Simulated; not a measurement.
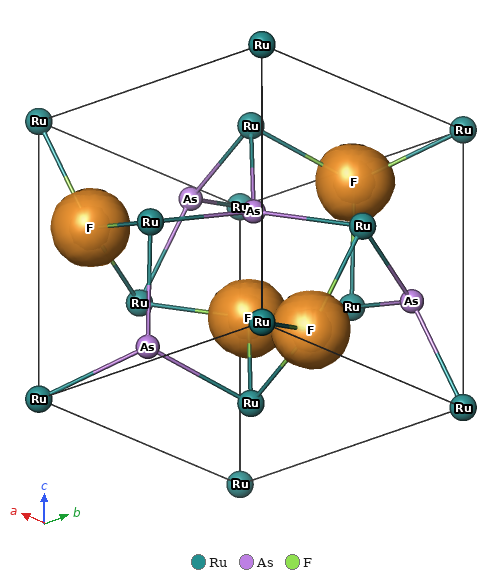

Figure. AsRuF. Isosurface of the ELF at 0.75 (orange), seen at an oblique angle. Core shells and regions of very low density are left out. Sticks mark near contacts.

Space group P2₁3; built by placing these elements on a known structure type; not relaxed (largest force 0.9 eV/Å); computed pressure about 30 GPa in this cell; computed without spin polarisation.

All numbers below come from DFT, PAW plane waves, r2SCAN.

In a PAW calculation such maps are meaningful between the atoms, not at the nuclei.

**What do the ELF domains correspond to?**

The surface consists of four regions wrapped around F (the valence shell of each), counted in one cell of 12 atoms. Regions shared between cells count once.

Values along some short contacts:
As–Ru (2.22 Å): the ELF is about 0.45 at the midpoint. Ru–F (2.22 Å): the ELF peaks at about 0.85 in the valence shell of F, 0.6 Å from its nucleus, and drops to about 0.05 between the two atoms: no shared electron pair shows on this line.

Run time: the run behind this (12 atoms in its input) took 6.7 min (wall time) on one thread of Intel Xeon Platinum 8259CL (Skylake/Cascade Lake), with a peak memory of 1.2 GiB. The host was shared with other jobs. The program was a development build.
